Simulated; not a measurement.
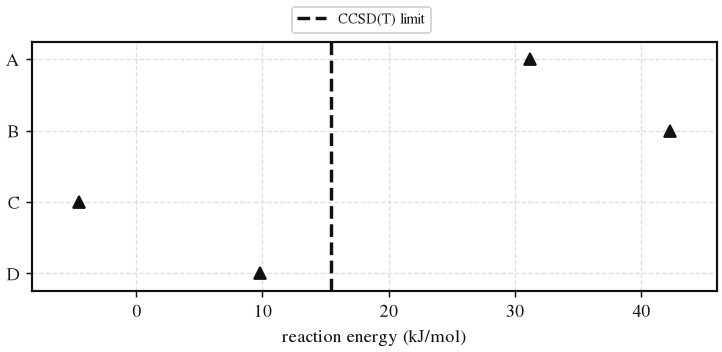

Electronic reaction energy of CH₄BClO (COBCl) + Cl ([Cl]) [doublet] → CH₃BClO (CO[B]Cl) [doublet] + HCl (Cl) (SMILES in brackets) at several levels (functionals in def2-TZVPP unless a basis is named), isolated molecules at PBE0-D4 triple-zeta geometries, minima by their frequencies, no zero-point or thermal terms. The line is frozen-core CCSD(T) at the basis limit (MP2 extrapolated from triple and quadruple zeta, plus CCSD(T) less MP2 in a smaller set). The distance of MP2/def2-SVP and CCSD/def2-SVP to the limit includes basis error. The limit lies 7.5 kJ/mol from CCSD(T)/def2-TZVPP, so the line itself is uncertain by a part of that.

**The letters stand for BLYP-D4, CCSD/def2-SVP, MP2/def2-SVP and r2SCAN-D4. Which is which?**

A: MP2/def2-SVP (31.2 kJ/mol); B: CCSD/def2-SVP (42.3 kJ/mol); C: r2SCAN-D4 (−4.5 kJ/mol); D: BLYP-D4 (9.8 kJ/mol).

Known limits of this run: one conformer of each flexible molecule.
